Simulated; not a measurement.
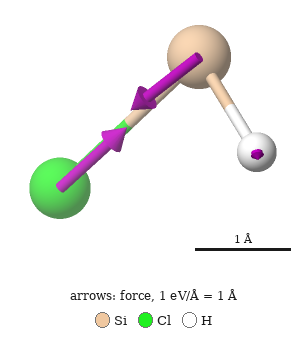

Starting geometry of SiHCl with the computed forces as purple arrows. Style: ball-and-stick. Shown from a free direction.

The calculation used RKS PBE0-D4/def2-TZVP.

The input:
```yaml
crystal:
  periodic: [false, false, false]
  atoms:
    - {symbol: Si, position_ang: [-0.695792, 0.769798, 0.713718]}
    - {symbol: Cl, position_ang: [0.606374, 1.820540, -0.640463]}
    - {symbol: H, position_ang: [-1.706810, 0.401217, -0.362227]}
basis:
  gaussian: {orbitals: def2-TZVP}
hamiltonian: {xc: pbe0, dispersion: d4}
relax: {f_tol: 0.005, max_steps: 200}
```

Launched with:
```bash
dft run in.yaml --threads 2 --pin off --events-out ev --progress --plain --max-ram 4352MiB
```

What follows when this structure is relaxed?

Answer. It isn't relaxed: the largest force vector, on Cl2, is 1.03 eV/Å. The atoms end up moving mostly along the starting forces (cosine between the two patterns 0.96). The energy falls by 0.041 eV in 3 geometry steps. Largest force component: 0.68 eV/Å at the start, 0.0041 eV/Å at the end. The largest move after the best rigid fit is that of Cl2, 0.044 Å. By element the largest moves are Cl 0.044 Å, Si 0.033 Å, H 0.011 Å. Some distances before and after: Si1–Cl2 2.153 → 2.077 Å, Si1–H3 1.522 → 1.529 Å.

The PBE0-D4/def2-TZVP relaxation behind this (3 atoms in its input) took 2.7 s on 2 threads of Arm Neoverse V2. The host was shared, and the program was a development build.
